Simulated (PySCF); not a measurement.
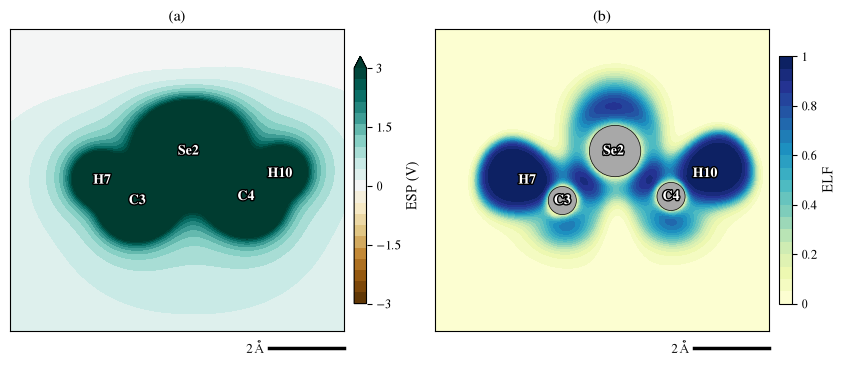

Figure 1: C2H9InSe (SMILES [H][In]([H])([H])<-[Se](C)C). (a) molecular electrostatic potential; (b) electron localisation function on the plane of atoms Se2, C3 and H7. Grey discs cover the atomic cores in the ELF map.

Geometry: PBE0-D3(BJ)/def2-SVP; core potentials replace the inner electrons of In.

These are results of PySCF 2.14.0, CAM-B3LYP/def2-SVPD, SCF density, gas phase, scalar-relativistic core potentials on the heavy atoms, not measurements.

```tsv
atom	x (Å)	y (Å)	z (Å)
In	0.5662	0.8099	-2.0303
Se	0.4901	0.6798	0.8206
C	0.9531	-1.1982	0.9682
C	-1.4340	0.4856	0.9635
H	0.4388	-1.7659	0.1813
H	0.6839	-1.5688	1.9660
H	2.0392	-1.2728	0.8259
H	-1.7939	-0.2058	0.1897
H	-1.6976	0.1268	1.9671
H	-1.8693	1.4798	0.7982
H	2.2899	0.7542	-2.2488
H	-0.2998	2.3079	-2.2101
H	-0.3360	-0.6845	-2.1690
```

Read the bonding off the picture.

Answer.
- The section cuts through Se, C and H sites.
- C–Se (1.94 Å): the ELF peaks at about 0.90 between the atoms (localised, covalent bonding).
- C–H (1.10 Å): the ELF climbs to about 1 towards the hydrogen, as it does in any bond to H (a covalent bond by its length).
- The ELF also peaks beside Se2, away from the bonds: lone-pair regions.
- The potential has no marked negative region in this plane.

Time and hardware: the TDDFT CAM-B3LYP/def2-SVPD run behind this (13 atoms in its input) needed 2.6 min (wall time) on one thread of Arm Neoverse V2, with a peak memory of 1.1 GiB. The host was shared with other jobs.
